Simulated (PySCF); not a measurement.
**C6H18N2Si (SMILES CC(C)N[SiH2]CN(C)C): density, localisation and related maps**

Input file:

```
{"job": {"kind": "nmr", "xc": "PBE0", "basis": "pcSseg-1"}, "charge": 0, "multiplicity": 1}
C     -2.902690     1.168045     0.822407
C     -2.234353    -0.193096     0.613253
C     -3.062652    -1.055509    -0.327464
N     -0.899862    -0.002798     0.092781
Si    -0.074656    -0.822432    -1.152744
C      1.618048     0.047580    -1.197107
N      2.089946     0.430411     0.123812
C      3.198516     1.360356     0.047983
C      2.447854    -0.727200     0.913488
H     -3.903678     1.044467     1.228276
H     -2.321914     1.774786     1.514059
H     -2.969772     1.693043    -0.127357
H     -2.176935    -0.703751     1.590333
H     -3.138308    -0.575949    -1.298472
H     -4.061704    -1.198600     0.076426
H     -2.594925    -2.025891    -0.459880
H     -0.348913     0.624971     0.661112
H      0.090837    -2.275057    -0.933915
H     -0.713010    -0.668937    -2.470060
H      1.520817     0.960328    -1.786486
H      2.356724    -0.580159    -1.721348
H      2.882111     2.253411    -0.489668
H      3.494230     1.650587     1.056466
H      4.076820     0.936249    -0.465302
H      1.580564    -1.376818     1.013411
H      3.268851    -1.309175     0.462778
H      2.758162    -0.402437     1.907047
```

Run with:

```sh
OMP_NUM_THREADS=1 python probes_run.py task.json out
```

Geometry: GFN2-xTB.

Level of theory: PySCF, PBE0/pcSseg-1, SCF density, gas phase, non-relativistic.

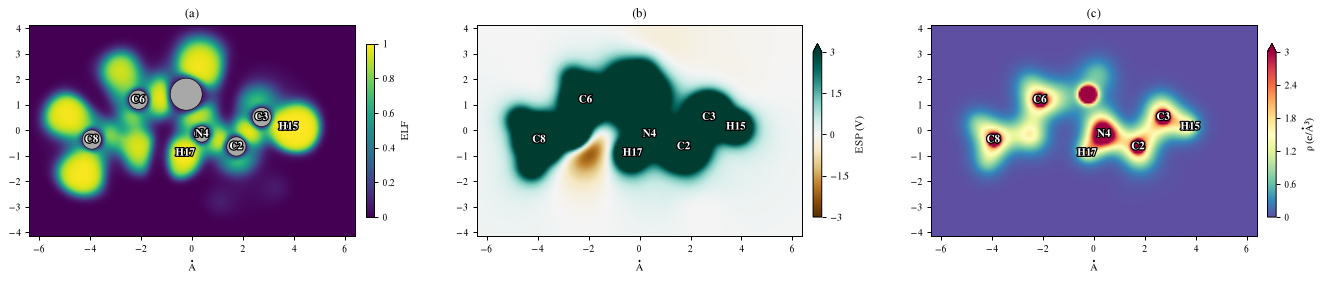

Figure 1. (a) ELF; (b) molecular electrostatic potential; (c) electron density on the plane of atoms C3, C2 and N4. Grey discs cover the atomic cores in the ELF map.

What does the map show?

The section cuts through C, N and H sites. C–N (1.44 Å): the density is about 1.9 e/Å³ at the midpoint; the ELF peaks at about 0.95 between the atoms: a shared electron pair. C–C (1.52 Å): ρ at the midpoint is about 1.7 e/Å³; the ELF peaks at about 0.95 between the atoms: localised, covalent bonding. N–H (1.01 Å): ρ is about 2.8 e/Å³ halfway; the ELF climbs to about 1 towards the hydrogen, as it does in any bond to H; an ordinary covalent bond to hydrogen. C–H (1.09 Å): ρ at the midpoint is about 2 e/Å³; the ELF climbs to about 1 towards the hydrogen; an ordinary covalent bond to hydrogen. In this plane, outside the dense part of the molecule, the potential is most negative (−2.2 V) near N7, which lies off the plane.

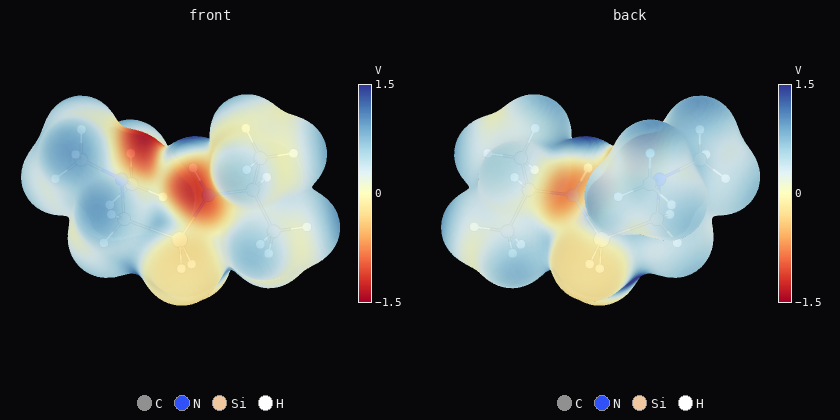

Figure 2. The molecular electrostatic potential painted on the density surface at 0.004 e/bohr³, seen from the front and from behind; red is negative and blue positive.

Which sites attract a positive test charge, and which a negative one?

A positive charge is drawn to the negative regions and a negative charge to the positive ones. The most negative region (about −1.3 V, or −30 kcal/mol for a unit charge) lies over N7, the most positive (about +1.4 V, or +32 kcal/mol for a unit charge) over Si5 and H17. N7 is a likely acceptor of a hydrogen bond.

Time and hardware: the PBE0/pcSseg-1 NMR shielding run behind this (27 atoms in its input) needed 75 s on one thread of Arm Neoverse V1, with a peak memory of 1.1 GiB. The host was shared with other jobs.
